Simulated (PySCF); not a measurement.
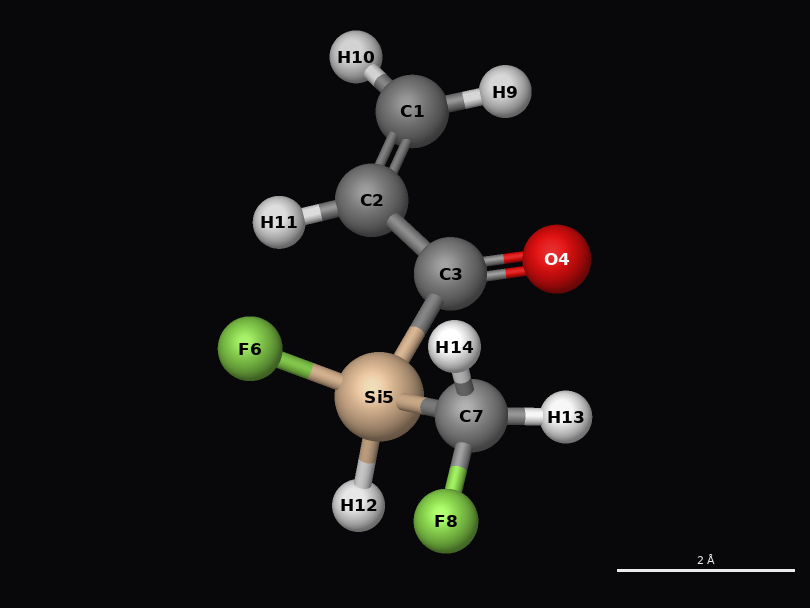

Orthographic view with a scale bar. The geometry was computed by an optimisation with GFN2-xTB. No frequency run is at hand to confirm it as a minimum.

Write Cartesian coordinates in Å in the frame of the picture: x to the right, y up, z towards the viewer, origin at the mean of the atomic positions.

```xyz
14
C4H6F2OSi
C   -0.07   2.11  -2.11
C   -0.53   1.10  -1.37
C    0.37   0.27  -0.55
O    1.57   0.44  -0.53
Si  -0.44  -1.13   0.51
F   -1.91  -0.58   0.92
C    0.60  -1.34   2.09
F    0.31  -2.54   2.71
H    0.99   2.34  -2.11
H   -0.71   2.73  -2.71
H   -1.58   0.85  -1.34
H   -0.68  -2.36  -0.22
H    1.67  -1.36   1.87
H    0.41  -0.55   2.83
```

Run time: the TDDFT B3LYP/def2-SVPD run behind this (14 atoms in its input) took 1.7 min of wall time on one thread of Intel Xeon at 2.5 GHz, with a peak memory of 0.84 GiB. The host was shared with other jobs.
